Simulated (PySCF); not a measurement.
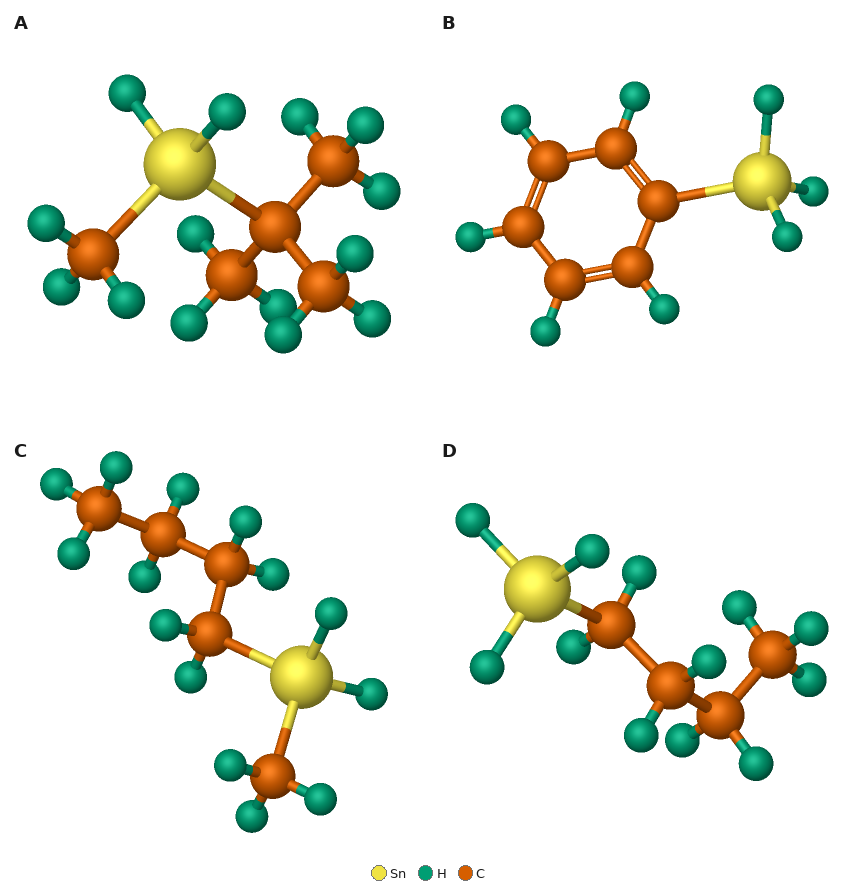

Simulated data, not a measurement (program: PySCF).

### Which panel belongs to which SMILES?
(1) CCC[CH2][SnH3]
(2) [SnH3][c]1ccccc1
(3) CCC[CH2][SnH2][CH3]
(4) [CH3][SnH2][C](C)(C)C

A is (4), B is (2), C is (3), D is (1).

Time and hardware: 4 timed runs behind this (inputs of 15 to 20 atoms) took 2.1 to 4.2 min of wall time each, on one thread of AMD EPYC or Intel Xeon at 2.5 GHz. The hosts were shared with other jobs.
